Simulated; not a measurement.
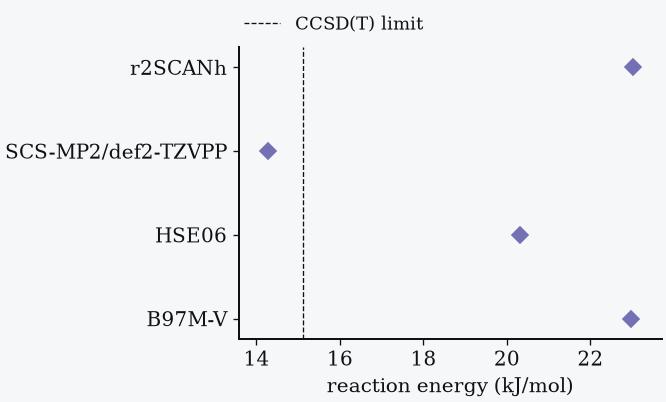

Electronic reaction energy of C₂H₈BGaO (C[B]([GaH2])CO) + SiH₄TeSe ([SeH][SiH2][TeH]) → CH₆BGaTe (C[B]([GaH2])[TeH]) + CH₆OSeSi (OC[SiH2][SeH]) (SMILES in brackets) at several levels (functionals in def2-TZVPP unless a basis is named), isolated molecules at PBE0-D4 triple-zeta geometries, minima by their frequencies, no zero-point or thermal terms. The line is frozen-core CCSD(T) at the basis limit (MP2 extrapolated from triple and quadruple zeta, plus CCSD(T) less MP2 in a smaller set). No dispersion term is added to r2SCANh and HSE06. The distance of SCS-MP2/def2-TZVPP to the limit includes basis error. Core potentials past Kr.

**Which level comes closest to the line (CCSD(T) limit), and which misses most?**

Closest SCS-MP2/def2-TZVPP (14.3 kJ/mol), against 15.1 kJ/mol; farthest r2SCANh (23.0 kJ/mol).

**What range do the values span, the line included?**

From 14.3 kJ/mol (SCS-MP2/def2-TZVPP) to 23.0 kJ/mol (r2SCANh).

Caveats: no scalar relativity up to krypton; outer-core shells are correlated without core-valence functions, which makes the correlated values less sure; spin-orbit coupling is left out, and with Te it can shift these values; one conformer of each flexible molecule.
